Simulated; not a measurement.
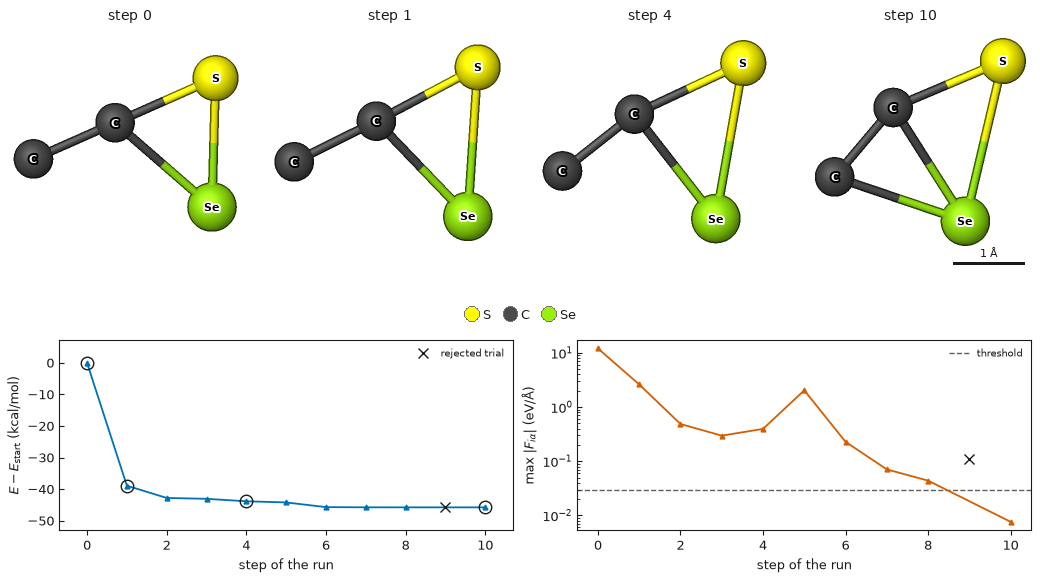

Frames of a relaxation of C2SeS, marked on the history of the run. The picture is a ball-and-stick view, seen at a tilt.



Theory: RKS PBE-D4/def2-SVP.

The input:
```yaml
crystal:
  periodic: [false, false, false]
  atoms:
    - {symbol: S, position_ang: [1.391915, -0.965908, 1.462391]}
    - {symbol: C, position_ang: [0.417904, -0.289870, 0.438945]}
    - {symbol: C, position_ang: [-0.373294, 0.259248, -0.392459]}
    - {symbol: Se, position_ang: [-0.290025, -0.479573, 2.245973]}
basis:
  gaussian: {orbitals: def2-SVP}
hamiltonian: {xc: pbe, dispersion: d4}
relax: {f_tol: 0.03, max_steps: 250}
```

Launched with:
```bash
dft run in.yaml --threads 2 --pin off --events-out ev --progress --plain --max-ram 4352MiB
```

**What happens along the run?**

The energy falls by 45.7 kcal/mol in 9 accepted moves (10 points after the start). Largest force component: 12 eV/Å at the start, 0.0076 eV/Å at the end. The line search rejected the trial step at point 9 of the run, counted from 0. The atom that moves furthest after the best rigid fit is Se4 (0.43 Å). By element the largest moves are Se 0.43 Å, C 0.42 Å, S 0.27 Å. Some distances before and after: C3–Se4 2.741 → 2.056 Å, S1–Se4 1.918 → 2.414 Å, S1–C2 1.566 → 1.698 Å, C2–Se4 1.950 → 2.053 Å. Among the angles between lasting bonds that change: C3–C2–Se4 114.9° → 71.7°, S1–C2–C3 180.0° → 151.3°, S1–C2–Se4 65.1° → 79.5°. The run took 14 s on 2 threads of Arm Neoverse V2 (shared host). From step 0 to 1: S1 moves most (0.16 Å), energy −38.9 kcal/mol. From step 1 to 4: C3 moves most (0.19 Å), energy −4.94 kcal/mol. From step 4 to 10: C3 moves most (0.20 Å), energy −1.92 kcal/mol.

```json
{"step": "0", "E − E(0), kcal/mol": "0.00", "largest force component, eV/Å": "12.1187", "note": ""}
{"step": "1", "E − E(0), kcal/mol": "-38.88", "largest force component, eV/Å": "2.6211", "note": ""}
{"step": "2", "E − E(0), kcal/mol": "-42.77", "largest force component, eV/Å": "0.4879", "note": ""}
{"step": "3", "E − E(0), kcal/mol": "-43.05", "largest force component, eV/Å": "0.2971", "note": ""}
{"step": "4", "E − E(0), kcal/mol": "-43.82", "largest force component, eV/Å": "0.3954", "note": ""}
{"step": "5", "E − E(0), kcal/mol": "-44.19", "largest force component, eV/Å": "2.0392", "note": ""}
{"step": "6", "E − E(0), kcal/mol": "-45.67", "largest force component, eV/Å": "0.2288", "note": ""}
{"step": "7", "E − E(0), kcal/mol": "-45.73", "largest force component, eV/Å": "0.0707", "note": ""}
{"step": "8", "E − E(0), kcal/mol": "-45.74", "largest force component, eV/Å": "0.0439", "note": ""}
{"step": "9", "E − E(0), kcal/mol": "-45.74", "largest force component, eV/Å": "0.1112", "note": "rejected"}
{"step": "10", "E − E(0), kcal/mol": "-45.75", "largest force component, eV/Å": "0.0076", "note": ""}
```
